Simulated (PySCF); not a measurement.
## NMR shielding calculation, with input and output: C3H10NPSi2

System: C3H10NPSi2.
Method: GIAO OLYP/pcSseg-1 NMR shielding, non-relativistic, gas phase (PySCF 2.14.0).

The geometry comes from this level: GFN2-xTB. It belongs to a series of runs on one base structure; here: OLYP/pcSseg-1; level_shift 0.2. Figures and captions count atoms from 1; the log counts them from 0 in places.

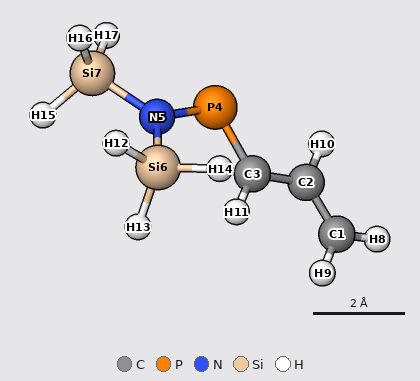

The input geometry (ball-and-stick view, seen at a tilt; atoms are numbered from 1 in the order of the input). Bond lengths as drawn: C–C 1.34 to 1.43 Å, C–H 1.08 Å, C–P 1.69 Å, H–Si 1.46 to 1.47 Å, N–P 1.70 Å and N–Si 1.75 to 1.76 Å.

## The input
```
{"job": {"kind": "nmr", "xc": "OLYP", "basis": "pcSseg-1", "pop": true, "scf": {"level_shift": 0.2}}, "charge": 0, "multiplicity": 1}
C      3.671223    -0.443888     0.238593
C      2.667320     0.233988    -0.322826
C      1.286968     0.012954    -0.021170
P      0.069582     0.891785    -0.795547
N     -1.381423     0.355612    -0.080577
Si    -1.492514    -0.301833     1.537873
Si    -2.820497     0.449376    -1.082231
H      4.700000    -0.256250    -0.014155
H      3.487194    -1.212783     0.971124
H      2.880449     1.001379    -1.056267
H      1.057128    -0.746754     0.716749
H     -2.863421    -0.055373     1.972125
H     -1.219846    -1.740996     1.501086
H     -0.527348     0.422670     2.360577
H     -3.308289    -0.916998    -1.275050
H     -3.811799     1.256941    -0.373916
H     -2.401725     1.062201    -2.337914
```

The first line tells a small driver script what to run in PySCF; the rest is the geometry in Å.

Run on 1 CPU thread, shared host.

Launched with:
```bash
OMP_NUM_THREADS=1 python <driver script> task.json out
```

## The program's output
```
final grid: 134120 points
cycle   1  E = -1095.2115478838  dE =  4.806e-01  |g| = 4.886e-01  |ddm| = 3.863e+00
cycle   2  E = -1095.2103083694  dE =  1.240e-03  |g| = 5.439e-01  |ddm| = 7.989e-01
cycle   3  E = -1095.2703804628  dE = -6.007e-02  |g| = 1.076e-01  |ddm| = 2.924e-01
cycle   4  E = -1095.2736062007  dE = -3.226e-03  |g| = 4.157e-02  |ddm| = 1.264e-01
cycle   5  E = -1095.2739978911  dE = -3.917e-04  |g| = 1.144e-02  |ddm| = 4.320e-02
cycle   6  E = -1095.2740299921  dE = -3.210e-05  |g| = 5.152e-03  |ddm| = 1.535e-02
cycle   7  E = -1095.2740366907  dE = -6.699e-06  |g| = 2.064e-03  |ddm| = 5.846e-03
cycle   8  E = -1095.2740377816  dE = -1.091e-06  |g| = 6.668e-04  |ddm| = 2.235e-03
cycle   9  E = -1095.2740378821  dE = -1.006e-07  |g| = 2.368e-04  |ddm| = 7.072e-04
cycle  10  E = -1095.2740378961  dE = -1.392e-08  |g| = 8.377e-05  |ddm| = 2.789e-04
cycle  11  E = -1095.2740378980  dE = -1.888e-09  |g| = 2.075e-05  |ddm| = 1.074e-04
cycle  12  E = -1095.2740378981  dE = -1.664e-10  |g| = 5.713e-06  |ddm| = 4.056e-05
level shift removed, Fock matrix diagonalised once more
converged SCF energy = -1095.2740378981

GIAO shielding tensors (ppm)
atom      isotropic    diamagn.    paramagn.     s11        s22        s33       span
  0 C       70.684     251.331    -180.647    -17.530     75.467    154.115    171.644
  1 C       48.137     251.484    -203.346    -60.562     43.206    161.769    222.331
  2 C       15.117     266.565    -251.448   -135.485     48.364    132.471    267.956
  3 P        7.917     971.284    -963.367   -266.922     58.067    232.606    499.529
  4 N      202.179     333.277    -131.098    119.794    227.260    259.483    139.688
  5 Si     403.757     882.576    -478.819    361.928    385.686    463.656    101.728
  6 Si     392.821     880.928    -488.107    350.071    369.315    459.077    109.006
  7 H       26.641      27.382      -0.741     24.612     25.626     29.685      5.074
  8 H       26.483      32.364      -5.882     23.914     25.506     30.027      6.113
  9 H       24.972      30.988      -6.016     22.534     23.887     28.495      5.962
 10 H       23.404      39.007     -15.603     15.939     23.564     30.708     14.770
 11 H       26.917      30.254      -3.337     23.218     26.050     31.483      8.264
 12 H       26.659      31.661      -5.002     23.552     24.467     31.957      8.405
 13 H       26.905      31.588      -4.683     23.973     25.795     30.947      6.974
 14 H       26.924      29.334      -2.410     23.335     25.180     32.257      8.923
 15 H       26.856      29.079      -2.223     23.362     25.128     32.077      8.715
 16 H       26.784      29.475      -2.691     23.709     26.025     30.620      6.911
```

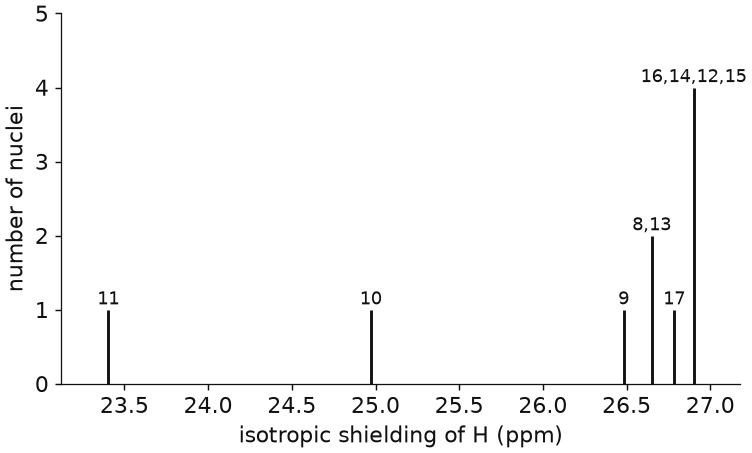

Isotropic shieldings of the hydrogen nuclei in this fixed geometry, labelled by atom number; shielding grows to the right, so chemical shift grows to the left. The least shielded is H11 (23.4 ppm), the most shielded H15 (26.9 ppm).

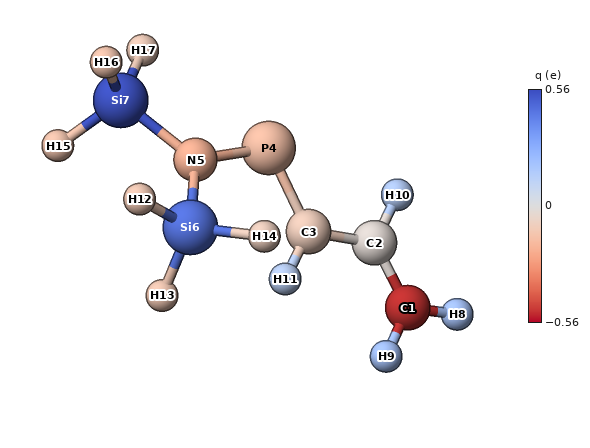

ESP-fitted charges, as the colour of each atom (ball-and-stick view, seen at a tilt; atoms are numbered from 1 in the order of the input). By element: C −0.50 to −0.03, P −0.15, N −0.20, Si +0.45 to +0.53 and H −0.13 to +0.19 e.

## Results in brief

- outcome: converged
- total energy: −1095.274038 hartree
- HOMO: −4.92 eV
- LUMO: −2.18 eV
- dipole moment: 1.20 D
- isotropic shielding, C: 15.1 to 70.7 ppm
- isotropic shielding, P: 7.9 ppm
- isotropic shielding, N: 202.2 ppm
- isotropic shielding, Si: 392.8 to 403.8 ppm
- isotropic shielding, H: 23.4 to 26.9 ppm
- wall time: 39 s
- peak memory: 0.8 GiB

## Remarks

Settings chosen away from the usual ones: OLYP/pcSseg-1; level_shift 0.2.

Hardware used: one thread of Arm Neoverse V2. The machine was shared with other jobs.
